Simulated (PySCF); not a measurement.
C₃H₁₀OSi₄

```xyz
18

C    -4.4881   -0.8278    0.5490
C    -3.4321   -0.2516    0.5132
Si   -1.7796    0.5777    0.4179
Si   -0.0018   -0.6448    1.4101
Si    1.0964   -0.6173   -0.6797
O     2.1959    0.5995   -0.7299
C     3.3983    0.6707   -0.0396
Si   -0.7296    0.4211   -1.7044
H    -5.4168   -1.3221    0.5852
H    -2.0881    1.9137    0.9679
H     0.6748    0.0098    2.5465
H    -0.3658   -1.9529    1.9728
H     1.7770   -1.8468   -1.1413
H     3.2408    0.5200    1.0327
H     3.8298    1.6590   -0.2028
H     4.0987   -0.0885   -0.3976
H    -1.4442   -0.4721   -2.6302
H    -0.5746    1.6587   -2.4814
```

Geometry: GFN2-xTB.

The calculation used PySCF 2.14.0, PBE0/pcSseg-1, SCF density, gas phase, non-relativistic.

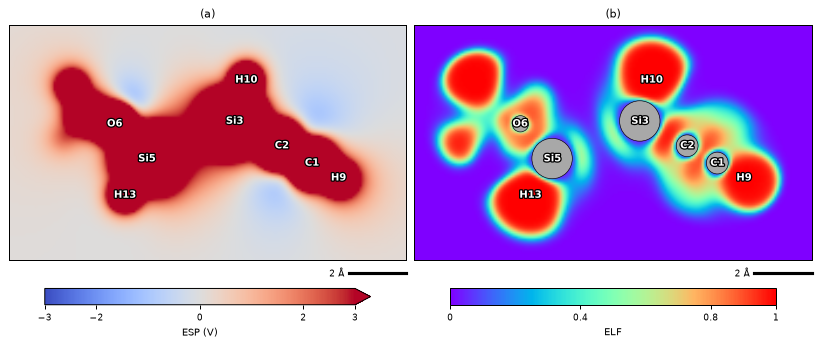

Figure 1. (a) molecular electrostatic potential; (b) ELF on the plane of atoms C2, Si3 and H10. Grey discs cover the atomic cores in the ELF map.

### Describe what can be read from this map.

- The section cuts through C, Si, O and H sites.
- C–C (1.20 Å): the ELF peaks at about 0.85 between the atoms: a short, multiple covalent bond.
- Si–O (1.64 Å): the ELF peaks at about 0.85 between the atoms, as expected for a polar covalent bond.
- C–Si (1.85 Å): the ELF peaks at about 0.95 between the atoms; a covalent bond.
- C–H (1.05 Å): the ELF climbs to about 1 towards the hydrogen, as it does in any bond to H: a covalent bond by its length.
- Si–H (1.48 Å): the ELF climbs to about 1 towards the hydrogen.
- The ELF also peaks beside O6, away from the bonds: lone-pair regions.
- In this plane, outside the dense part of the molecule, the potential is most negative (−1.0 V) near C2.

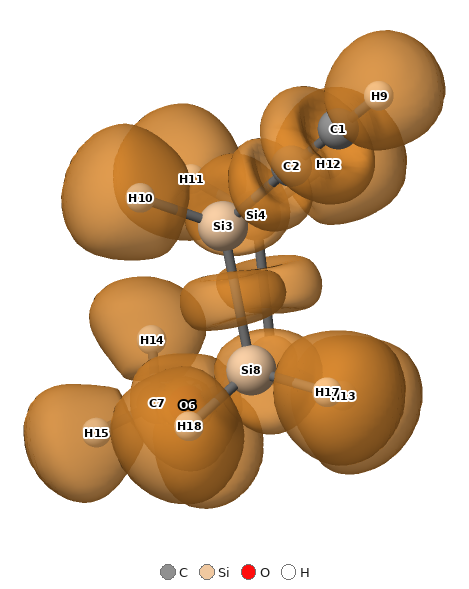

Figure 2. Isosurface of the electron localisation function at 0.75 (orange), seen at an oblique angle. Only the valence region is drawn (cores and ρ < 0.01 e/Å³ removed).

### Describe the localisation domains.

The ELF exceeds this value in one region between bonded C–C atoms (shared pairs), one region between bonded C–Si atoms (shared pairs), four regions between bonded Si–Si atoms (shared pairs), ten regions around hydrogen nuclei and one region on O in which the atom's valence shell and bonds are merged. Along the contacts the grid gives the following. C–O (1.39 Å): the ELF peaks at about 0.90 between the atoms (a polar covalent bond).

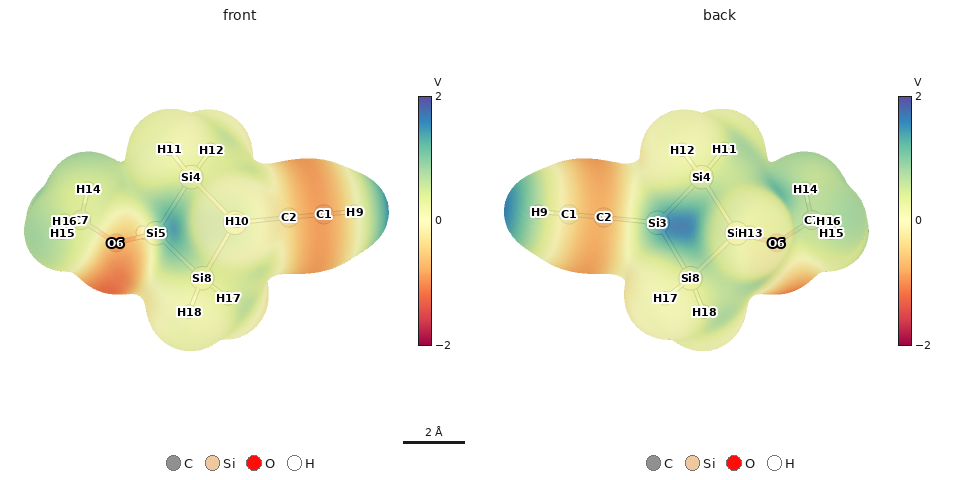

Figure 3. The electrostatic potential painted on the density surface at 0.002 e/bohr³, seen from the front and from behind; the colour scale runs from red (negative) to blue (positive).

### Describe the electrostatic potential map.

The most negative region (about −1.1 V) lies over O6, the most positive (about +1.6 V) over Si4, Si5, Si8 and H9. O6 is a likely acceptor of a hydrogen bond.

### What dipole moment does the calculation give?

Its dipole moment is 1.43 D.

Time and hardware: the PBE0/pcSseg-1 NMR shielding run behind this (18 atoms in its input) took 51 s of wall time on one thread of Intel Xeon Platinum 8488C, with a peak memory of 0.95 GiB. The host was shared with other jobs.
